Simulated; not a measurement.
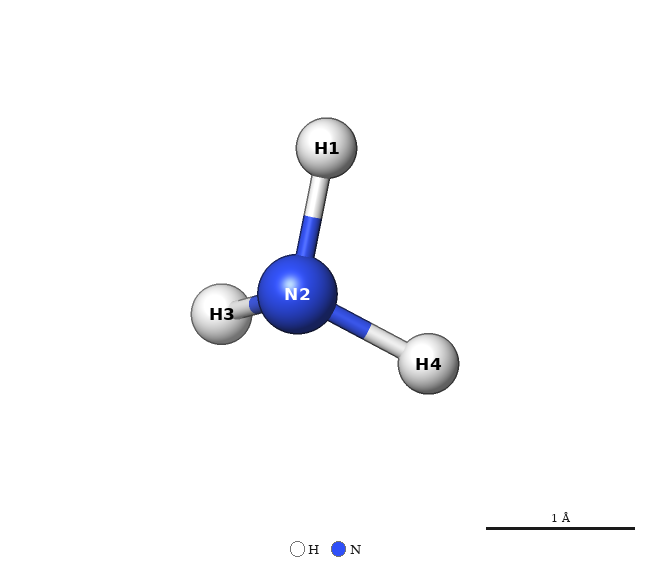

The computed structure is the end point of a PBE0-D4/def2-TZVP optimisation.

Which atoms are bonded, and how long are the bonds?

```
 bond  length (Å)
H1–N2       1.013
N2–H3       1.013
N2–H4       1.013
```

The PBE0-D4/def2-TZVP relaxation behind this (4 atoms in its input) needed 1.3 s (wall time) on 5 threads of AMD EPYC 7R13. The host was shared, so the time is rough. The program was a development build.
